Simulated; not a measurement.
# What other settings do to the phonons of (GaAs)3(MgS)1 [001] superlattice, started as zinc blende

Which inputs matter for the phonons of (GaAs)3(MgS)1 [001] superlattice, started as zinc blende, and which break the run?

Main program and level: unnamed code; DFT LDA, scalar-relativistic, plane waves, PAW.

The structure was built from a prototype and need not be the compound's stable phase.

## Step 1: The starting structure

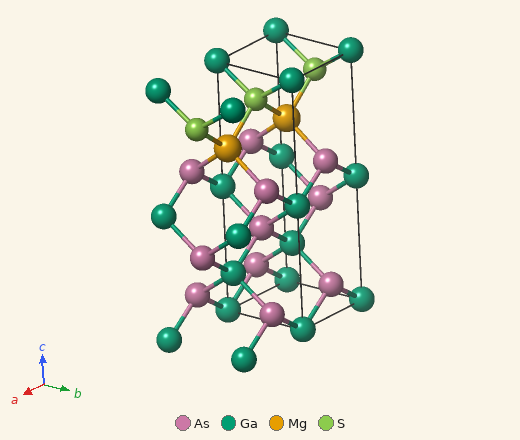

The starting structure, seen from a free direction (arsenic pink, gallium teal, magnesium orange, sulfur green). 2×1×1 cells are drawn. Some periodic images of atoms are drawn too.

## Step 2: Linear response at the zone centre

The cell comes from relaxations at this level that are not shown. The zone centre is the only wavevector solved here; it holds the modes that light can see, as far as symmetry allows. No field response is asked, since the mesh shows no gap.

File input.yaml:

```yaml
crystal:
  lattice:
    - [2.7980716465, 2.7980716465, 0.0]
    - [-2.8258871235, 2.8258871235, 0.0]
    - [0.0, 0.0, 11.2517200442]
  atoms:
    - { symbol: As, position: [0.5, 0.0, 0.1229510925] }
    - { symbol: As, position: [1.0, 0.5, 0.3710015129] }
    - { symbol: As, position: [0.5, 0.0, 0.6180840792] }
    - { symbol: Ga, position: [0.0, 0.0, 0.0028718072] }
    - { symbol: Ga, position: [0.5, 0.5, 0.2493459244] }
    - { symbol: Ga, position: [0.0, 0.0, 0.4983856078] }
    - { symbol: Mg, position: [0.5, 0.5, 0.750829773] }
    - { symbol: S, position: [1.0, 0.5, 0.8865302029] }
kpoints:
  mp_grid: { grid: [12, 12, 4] }
hamiltonian:
  xc: lda
scf:
  occupations: { method: methfessel_paxton, width: 0.2 }
output:
  eigenvalues: true
phonons:
  method: dfpt
```

The run is started by

```bash
dft run input.yaml --threads 4 --pin off --max-ram 14336MiB --backend cpu --events-out ev --progress --plain --runs-dir out
```

Numbers of over 12 decimals in the logs are rounded to 6 here.

What it wrote:

```text
zone centre: on kpoints.mp_grid the ground state, and the responses unless they are solved on pairs of k-points, stand on 222 of the mesh's 576 k-points, reduced under 2 symmetry operations, with k and −k counted as one. Each operation leaves every solved displacement unchanged or reverses it
Engine: dft, aarch64-unknown-linux-gnu
Pseudopotentials: kind: paw
Pseudopotential: As, paw, valence charge 15, recommended cutoff 420 eV (normal), As.paw
Pseudopotential: Ga, paw, valence charge 13, recommended cutoff 420 eV (normal), Ga.paw
Pseudopotential: Mg, paw, valence charge 10, recommended cutoff 420 eV (normal), Mg.paw
Pseudopotential: S, paw, valence charge 6, recommended cutoff 420 eV (normal), S.paw
Functional definition: SPW92
  exchange = slater_x
  correlation = pw_c
Crystal: 8 atoms, lattice volume = 177.935 Å³
Basis set: ecut = 420 eV, 3461 PW (Γ), exchange–correlation on 54×54×160 points (8 copies of the dense FFT grid, shifted against one another)
Bands: 60, of which v1, the nominal top of the filled ones, is band 50 counted from 1 (49 counted from 0)
Symmetry: 4 space group operations
k-points: 222 of 576 (irreducible under 2 space group operations, time reversal used)
Non-local potential: As, projectors of the file, l = 0: 2, l = 1: 2, l = 2: 3, l = 3: 1
Non-local potential: Ga, projectors of the file, l = 0: 2, l = 1: 2, l = 2: 3, l = 3: 1
Non-local potential: Mg, projectors of the file, l = 0: 3, l = 1: 2, l = 2: 1
Non-local potential: S, projectors of the file, l = 0: 2, l = 1: 2, l = 2: 2
PAW form: soft (Blöchl's): semilocal exchange-correlation on the pseudo side does not see the compensation charge
PAW frozen core: As, regenerated for the run's functional, and the local potential with it (the file was generated under x = pbe(κ = 0.804, μ = 0.219515), c = pbe(β = 0.066725))
PAW frozen core: Ga, regenerated for the run's functional, and the local potential with it (the file was generated under x = pbe(κ = 0.804, μ = 0.219515), c = pbe(β = 0.066725))
PAW frozen core: Mg, regenerated for the run's functional, and the local potential with it (the file was generated under x = pbe(κ = 0.804, μ = 0.219515), c = pbe(β = 0.066725))
PAW frozen core: S, regenerated for the run's functional, and the local potential with it (the file was generated under x = pbe(κ = 0.804, μ = 0.219515), c = pbe(β = 0.066725))
PAW one-centre angular grid: As, 590 points (default); XC on 64 Gauss nodes
PAW one-centre angular grid: Ga, 590 points (default); XC on 64 Gauss nodes
PAW one-centre angular grid: Mg, 110 points (default); XC on 64 Gauss nodes
PAW one-centre angular grid: S, 110 points (default); XC on 64 Gauss nodes
Initial density: superposition of atomic densities (neutral atoms: chi_scale 0, normalization atom), corrected by the library's trained network
Initial wavefunctions: pseudopotential atomic-orbital guess
Functional: x = slater, c = lda
SCF iter   1: F=—  HF=-28216.860982 eV  |F-HF|=—  |Δ(HF+E_count)|=         —  Δρ=5.76e-3  dr2=7.00e-2  ethr=1.77e-3  ⟨swp⟩=6.0  Hψ=44626  notcnv=0
preconditioner: auto → LDOS  [metal: Δε(μ)=0.120 eV  Ē_g=13.811 eV  σ=0.200 eV  W_gap=0.47  n_scr=48 (ndim 8)  ℏωp=21.9 eV  f_vac=0.064  D(μ)=0.40/eV (n_scr^D=2)  β→1.0]
SCF iter   2: F=—  HF=-28216.881533 eV  |F-HF|=—  |Δ(HF+E_count)|=   2.06e-2  S|Δr|=    0.00e0  Δρ=4.17e-3  dr2=2.39e-1  ethr=7.00e-5  ⟨swp⟩=2.0  Hψ=26844  notcnv=0  defer=474
SCF iter   3: F=—  HF=-28216.845466 eV  |F-HF|=—  |Δ(HF+E_count)|=   3.61e-2  S|Δr|=    0.00e0  Δρ=1.16e-3  dr2=1.96e-2  ethr=7.00e-5  ⟨swp⟩=3.0  Hψ=24170  notcnv=0  defer=474
SCF iter   4: F=—  HF=-28216.842216 eV  |F-HF|=—  |Δ(HF+E_count)|=   3.25e-3  S|Δr|=    0.00e0  Δρ=3.96e-4  dr2=7.04e-4  ethr=1.96e-5  ⟨swp⟩=2.0  Hψ=16122  notcnv=0  defer=1
SCF iter   5: F=—  HF=-28216.842010 eV  |F-HF|=—  |Δ(HF+E_count)|=   2.06e-4  S|Δr|=    0.00e0  Δρ=1.04e-4  dr2=1.23e-4  ethr=7.04e-7  ⟨swp⟩=2.0  Hψ=21632  notcnv=0  defer=1
SCF iter   6: F=—  HF=-28216.841988 eV  |F-HF|=—  |Δ(HF+E_count)|=   2.12e-5  S|Δr|=    0.00e0  Δρ=3.38e-5  dr2=7.24e-6  ethr=1.23e-7  ⟨swp⟩=2.0  Hψ=22650  notcnv=0  defer=1
SCF iter   7: F=—  HF=-28216.841986 eV  |F-HF|=—  |Δ(HF+E_count)|=   2.83e-6  S|Δr|=    0.00e0  Δρ=1.43e-5  dr2=7.09e-7  ethr=7.24e-9  ⟨swp⟩=2.0  Hψ=15064  notcnv=0  defer=1
SCF iter   8: F=—  HF=-28216.841986 eV  |F-HF|=—  |Δ(HF+E_count)|=   6.51e-8  S|Δr|=    0.00e0  Δρ=4.18e-6  dr2=3.12e-8  ethr=7.09e-10  ⟨swp⟩=2.0  Hψ=18777  notcnv=0  defer=1
SCF iter   9: F=—  HF=-28216.841986 eV  |F-HF|=—  |Δ(HF+E_count)|=   8.61e-9  S|Δr|=    0.00e0  Δρ=1.29e-6  dr2=2.79e-9  ethr=3.12e-11  ⟨swp⟩=2.0  Hψ=22711  notcnv=0  defer=1
SCF iter  10: F=—  HF=-28216.841986 eV  |F-HF|=—  |Δ(HF+E_count)|=  3.64e-10  S|Δr|=    0.00e0  Δρ=4.23e-7  dr2=1.99e-10  ethr=2.79e-12  ⟨swp⟩=2.0  Hψ=18672  notcnv=0  defer=1
SCF iter  11: F=—  HF=-28216.841986 eV  |F-HF|=—  |Δ(HF+E_count)|=  4.37e-11  S|Δr|=    0.00e0  Δρ=1.42e-7  dr2=2.40e-11  ethr=1.00e-12  ⟨swp⟩=2.0  Hψ=13801  notcnv=0  defer=1
SCF iter  12: F=-28216.841986 eV  HF=-28216.841986 eV  |F-HF|=7.28e-12  |Δ(HF+E_count)|=  7.28e-12  S|Δr|=    0.00e0  Δρ=4.78e-8  dr2=3.01e-12  ethr=1.00e-12  ⟨swp⟩=10.8  Hψ=69828  notcnv=0
SCF 1 converged in 12 iterations: F = -28216.841986 eV  dr2 = 3.01e-12
  greatest PAW one-centre occupation: 1.000 electrons in one spin orbital (limit 2), on the Mg atom at site 6 (counted from 0), in its partial waves of l = 1
DFPT response loops at Γ: preconditioner auto → Kerker (q_TF=auto, 2.478 Å⁻¹) (partly filled bands, converged f_vac=0.052); β = 1.00, the filter's whole step (`scf.mixing.beta` (0.50) is not read by the response loops under this deck's `scf.mixing.preconditioner`; to damp them name `kerker` or `kerker_dos`, under which they read `scf.mixing.beta`, and type it under 1.00, their step now; both keys bind the ground state too); Broyden in place of MSR1
SCF converged after 12 iterations
Stability not checked: this state was not tested for a lower state beside it, because cold or Methfessel-Paxton smearing, or corrected tetrahedra, fill the levels in a way that the test cannot read (fill_not_monotonic; see scf.lower_state_search)
Free energy (F): -28216.841986 eV
Harris-Foulkes:  -28216.841986 eV  (|F-HF|=7.28e-12)
Internal energy: -28216.842032 eV  (E = F + TS)
E sigma→0 (E₀):  -28216.841997 eV
Entropy (-TS):   0.000046 eV (0.006 meV/atom)
Fermi energy:    7.723646 eV
Step filling:    the computed levels leave a gap of 0.0038 eV = 0.0 smearing widths at the electron count; against every level under it full and every level over it empty, smearing changes F+E_penalty+E_count by -0.772 meV and its σ→0 estimate by -0.784 meV
--- Per-component energies (eV) ---
  E_band       = -1347.496849
  E_kinetic    = 846.477655
  E_local      = -14744.267370  (includes V_loc(G=0)·N_el)
  E_nonlocal   = -589.364258
  E_hartree    = 7138.954009
  E_xc         = -570.076997
  E_vxc        = -541.978849  (∫ρ·V_xc dr)
  E_paw        = -11840.399095  (= ΣΔE_a)
  E_vpaw       = -596.271742  (= ΣTr[D̂ρ^β])
  E_aug_tail   = -0.000324  (compensation charges beyond the density's cutoff)
  E_ewald      = -8469.880458
  E_core_change = 11.714807  (= ΣΔE_core)
  E_smearing   = 0.000046  (= −TS)
  E_closure    = 0.000000  (closes the sum)
  Σ components = -28216.841986   (vs F -28216.841986, Δ=0.00e0)
--- Band table (eV; the first three rows and the last of 222) ---
  k-point 0: bands = [... 46 lower, 6.0351, 6.7060, 7.0214, 7.4947, 7.6446, 8.5453, 8.7663, 9.5130, ... 6 higher]
  k-point 1: bands = [... 46 lower, 6.0972, 6.0979, 6.9573, 7.5758, 7.9797, 8.5910, 8.8137, 9.4731, ... 6 higher]
  k-point 2: bands = [... 46 lower, 6.0128, 6.1613, 6.8847, 7.5045, 8.2675, 8.5797, 9.0083, 9.5098, ... 6 higher]
  k-point 221: bands = [... 46 lower, 4.3344, 4.4440, 5.1205, 5.2127, 9.4057, 9.4567, 9.5061, 9.9020, ... 6 higher]
--- Phonons (Γ-DFPT): 16 representative perturbations + reference, on 222 of 576 k-points (Σ response iterations 55) ---
  k mesh reduced under 2 symmetry operations, with k and −k counted as one. Each operation leaves every solved displacement unchanged or reverses it
  ASR residual: 5.017e-5 → 0.000e0 eV/Å²; symmetrization residual: 5.299e-6 eV/Å²
  ASR residual per site (eV/Å²): 4.81e-5 5.02e-5 3.71e-5 1.06e-5 6.45e-6 2.27e-5 3.09e-5 9.31e-6
  Γ frequencies (cm⁻¹): 0.00 0.00 0.00 56.47 59.45 61.80 73.93 76.15 88.17 119.04 150.27 229.92 230.49 234.38 245.11 255.92 263.49 264.98 271.77 279.35 284.30 292.27 326.80 332.64
  non-analytic LO–TO correction: not included (Born effective charges unavailable; polar crystals: no LO–TO splitting at Γ)
```

It took 18 min on 4 threads of Arm Neoverse V2, shared host; peak memory 6.8 GiB.

This step gave:

| Quantity | Value |
| --- | --- |
| volume per atom | 22.24 Å³ |
| gap on the k-mesh | 0 eV |
| sum-rule residual before enforcement | 5.02e-5 eV/Å² |
| point group | mm2 |
| highest optical mode at the zone centre (no LO-TO term) | 332.6 cm⁻¹ |
| lowest optical zone-centre mode | 56.47 cm⁻¹ |

Patterns of degenerate modes are one choice out of their space. Modes at Γ, with each element's share of the kinetic energy:

```
mode  frequency (cm⁻¹)  symmetry  As %  Ga %  Mg %  S %
   1               0.0  acoustic    46    43     5    7
   2               0.0  acoustic    46    43     5    7
   3               0.0  acoustic    46    43     5    7
   4              56.5        B1    43    47     5    6
   5              59.5        B2    50    42     7    1
   6              61.8        B2    57    29    12    2
   7              73.9        B1    45    54     0    0
   8              76.2        B2    13    75     0   11
   9              88.2        B1    12    10    42   36
  10             119.0        A1    49    46     1    3
  11             150.3        A1    40    35    10   15
  12             229.9        B2    37    39     0   24
  13             230.5        A1    74     8     1   17
  14             234.4        B2    41    43     0   16
  15             245.1        A1     9    72    13    5
  16             255.9        B2    32    30     0   38
  17             263.5        B1    50    50     0    0
  18             265.0        A1    47    52     0    0
  19             271.8        B1    53    47     0    0
  20             279.4        B1    39    34    14   13
  21             284.3        A1    31    37    18   14
  22             292.3        B1    12    15    34   39
  23             326.8        A1     4     7    51   39
  24             332.6        B2    23     0    76    1
```

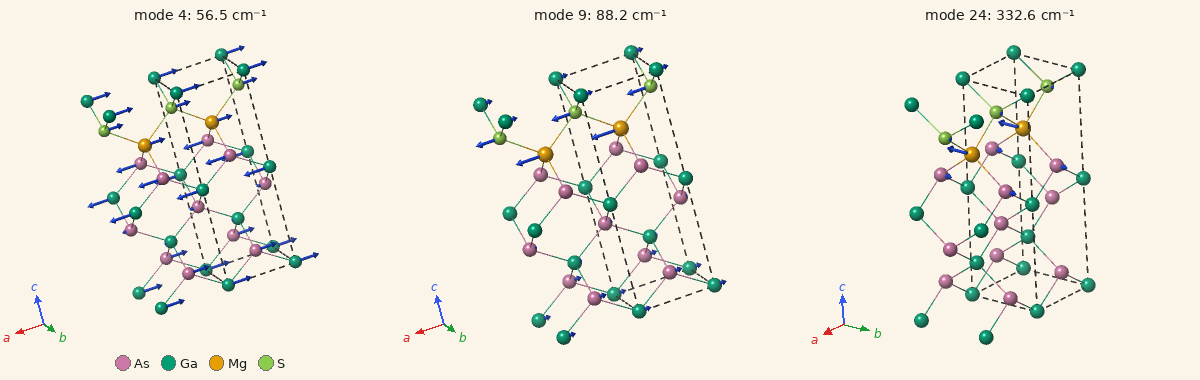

Displacement patterns of modes 4, 9 and 24 at Γ; arrows are exaggerated. 2×1×1 cells are drawn. Some periodic images of atoms are drawn too.

Before it was imposed, the acoustic sum rule was missed by 5.0e-5 eV/Å². Small misses are needed for a sound result but don't prove that mesh and cutoff are converged. The lowest optical mode is real, 56.5 cm⁻¹.

## Step 3: Test: Raman by displacements

The change under test: Raman by displacements. Against the base run the input also has a cap on SCF iterations.

input.yaml, as its differences from that of step 2:

```diff
@@ -20,2 +20,3 @@
   occupations: { method: methfessel_paxton, width: 0.2 }
+  max_iter: 80
 output:
@@ -23,2 +24,4 @@
 phonons:
-  method: dfpt
+  method: fd
+  supercell: [1, 1, 1]
+  raman: true
```

What it wrote:

```text
Error: invalid value for `phonons.raman`: set with method: fd — Raman tensors are formed of the response to a field inside a basis, which finite displacements do not solve; remove raman or use method: dfpt
```

Elapsed: 0.02 s, on 4 threads; peak memory 0.03 GiB.

The input was rejected at the start.

The program's message: “Error: invalid value for `phonons.raman`: set with method: fd — Raman tensors are formed of the response to a field inside a basis, which finite displacements do not solve; remove raman or use method: …”

The fault put into the input: Raman tensors asked of finite displacements.

## Step 4: Test: a typed displacement of 0.01 Å

The change under test: a typed displacement of 0.01 Å. A short step drowns in force noise and a long one picks up anharmonic terms. Against the base run the input also has finite displacements, to which this key belongs, in place of linear response, in the unit cell.

input.yaml, as its differences from that of step 3:

```diff
@@ -20,3 +20,2 @@
   occupations: { method: methfessel_paxton, width: 0.2 }
-  max_iter: 80
 output:
@@ -26,2 +25,2 @@
   supercell: [1, 1, 1]
-  raman: true
+  amplitude: 0.01
```

What it wrote:

```text
[... 9 set-up lines as in the run before ...]
Crystal: 8 atoms, lattice volume = 177.935 Å³
Basis set: ecut = 420 eV, 3461 PW (Γ)
Bands: 60, of which v1, the nominal top of the filled ones, is band 50 counted from 1 (49 counted from 0)
[... 1 set-up line as in the run before ...]
k-points: 147 of 576 (time reversal used)
[... 16 set-up lines as in the run before ...]
SCF iter   1: F=—  HF=-28216.860948 eV  |F-HF|=—  |Δ(HF+E_count)|=         —  Δρ=5.76e-3  dr2=7.00e-2  ethr=1.77e-3  ⟨swp⟩=6.0  Hψ=29529  notcnv=0
preconditioner: auto → LDOS  [metal: Δε(μ)=0.120 eV  Ē_g=13.811 eV  σ=0.200 eV  W_gap=0.47  n_scr=48 (ndim 8)  ℏωp=21.9 eV  f_vac=0.064  D(μ)=0.40/eV (n_scr^D=2)  β→1.0]
SCF iter   2: F=—  HF=-28216.881515 eV  |F-HF|=—  |Δ(HF+E_count)|=   2.06e-2  S|Δr|=    0.00e0  Δρ=4.17e-3  dr2=2.39e-1  ethr=7.00e-5  ⟨swp⟩=2.0  Hψ=17796  notcnv=0  defer=300
SCF iter   3: F=—  HF=-28216.845465 eV  |F-HF|=—  |Δ(HF+E_count)|=   3.60e-2  S|Δr|=    0.00e0  Δρ=1.16e-3  dr2=1.96e-2  ethr=7.00e-5  ⟨swp⟩=3.0  Hψ=16149  notcnv=0  defer=300
SCF iter   4: F=—  HF=-28216.842213 eV  |F-HF|=—  |Δ(HF+E_count)|=   3.25e-3  S|Δr|=    0.00e0  Δρ=3.96e-4  dr2=7.03e-4  ethr=1.96e-5  ⟨swp⟩=2.0  Hψ=10694  notcnv=0  defer=1
SCF iter   5: F=—  HF=-28216.842007 eV  |F-HF|=—  |Δ(HF+E_count)|=   2.06e-4  S|Δr|=    0.00e0  Δρ=1.04e-4  dr2=1.24e-4  ethr=7.03e-7  ⟨swp⟩=2.0  Hψ=14346  notcnv=0  defer=1
SCF iter   6: F=—  HF=-28216.841986 eV  |F-HF|=—  |Δ(HF+E_count)|=   2.09e-5  S|Δr|=    0.00e0  Δρ=3.38e-5  dr2=7.26e-6  ethr=1.24e-7  ⟨swp⟩=2.0  Hψ=15013  notcnv=0  defer=1
SCF iter   7: F=—  HF=-28216.841983 eV  |F-HF|=—  |Δ(HF+E_count)|=   3.32e-6  S|Δr|=    0.00e0  Δρ=1.43e-5  dr2=7.09e-7  ethr=7.26e-9  ⟨swp⟩=2.0  Hψ=10032  notcnv=0  defer=1
SCF iter   8: F=—  HF=-28216.841982 eV  |F-HF|=—  |Δ(HF+E_count)|=   6.54e-8  S|Δr|=    0.00e0  Δρ=4.18e-6  dr2=3.13e-8  ethr=7.09e-10  ⟨swp⟩=2.0  Hψ=12470  notcnv=0  defer=1
SCF iter   9: F=—  HF=-28216.841982 eV  |F-HF|=—  |Δ(HF+E_count)|=   8.62e-9  S|Δr|=    0.00e0  Δρ=1.29e-6  dr2=2.80e-9  ethr=3.13e-11  ⟨swp⟩=2.0  Hψ=15056  notcnv=0  defer=1
SCF iter  10: F=-28216.841982 eV  HF=-28216.841982 eV  |F-HF|=3.64e-11  |Δ(HF+E_count)|=  3.64e-10  S|Δr|=    0.00e0  Δρ=4.23e-7  dr2=2.00e-10  ethr=1.00e-12  ⟨swp⟩=9.7  Hψ=38054  notcnv=0
SCF 1 converged in 10 iterations: F = -28216.841982 eV  dr2 = 2.00e-10
[...]
Symmetry: 2 space group operations
k-points: 182 of 576 (time reversal used)
[...]
SCF 2 converged in 8 iterations: F = -28216.841470 eV  dr2 = 3.44e-11
[...]
SCF 3 converged in 9 iterations: F = -28216.841599 eV  dr2 = 3.46e-12
[...]
SCF 4 converged in 6 iterations: F = -28216.841593 eV  dr2 = 7.04e-11
[...]
SCF 5 converged in 8 iterations: F = -28216.841516 eV  dr2 = 2.98e-12
[...]
SCF 6 converged in 8 iterations: F = -28216.841529 eV  dr2 = 3.81e-11
[...]
SCF 7 converged in 6 iterations: F = -28216.841520 eV  dr2 = 6.01e-11
[...]
SCF 8 converged in 8 iterations: F = -28216.841421 eV  dr2 = 6.31e-12
[...]
SCF 14 converged in 7 iterations: F = -28216.841396 eV  dr2 = 6.58e-11
[...]
SCF 15 converged in 7 iterations: F = -28216.841454 eV  dr2 = 8.11e-11
[...]
SCF 16 converged in 5 iterations: F = -28216.841464 eV  dr2 = 4.22e-11
[...]
SCF 17 converged in 7 iterations: F = -28216.841487 eV  dr2 = 3.44e-11
[...]
```

Wall time 11 min (4 threads); peak memory 1.9 GiB.

The run was cut off at its time limit.

The program's message: “Warning: RAYON”

## Step 5: Summary of results

* highest optical mode at the zone centre (no LO-TO term), base: 333 cm⁻¹
* lowest optical zone-centre mode, base: 56.5 cm⁻¹

**Reading.** With Raman by displacements the run was refused at the start: Raman tensors asked of finite displacements. With a typed displacement of 0.01 Å the run was stopped at its time limit after 650 s, which says nothing on the setting. With no gap, or one that is small against the smearing, the frequencies hang on the k mesh and the smearing, most of all near Kohn anomalies. A semilocal functional can close a gap that the real compound would have, so the metallic treatment may be an artefact of the level. The starting cell was built on a prototype and not taken from a measurement, so the phase need not exist. These are harmonic frequencies at zero temperature: anharmonic shifts, linewidths and thermal expansion are left out.

[Logs are printed without paths, hosts, clocks, repeated set-up lines and the standing remarks that a program may print on its own settings, such as how far it seeks lower states.]

[Hosts, paths, dates, database ids (printed as entryN), source tags and the programs' standing remarks are cut or masked in the printed files.]
